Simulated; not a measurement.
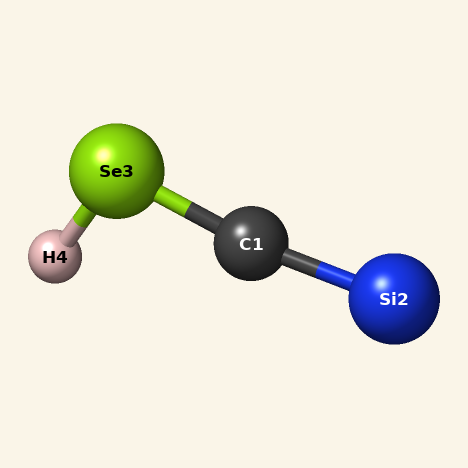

State: charge +1, singlet. The geometry was computed by an optimisation with PBE0-D4/def2-TZVP. No frequency run is at hand to confirm it as a minimum.

List the bonds and their lengths.

```csv
bond,length (Å)
C1–Si2,1.750
C1–Se3,1.715
Se3–H4,1.498
```

Cost: the PBE0-D4/def2-TZVP run behind this (4 atoms in its input) needed 16 s of wall time on 2 threads of Arm Neoverse V1. The host was shared, and the program was a development build.
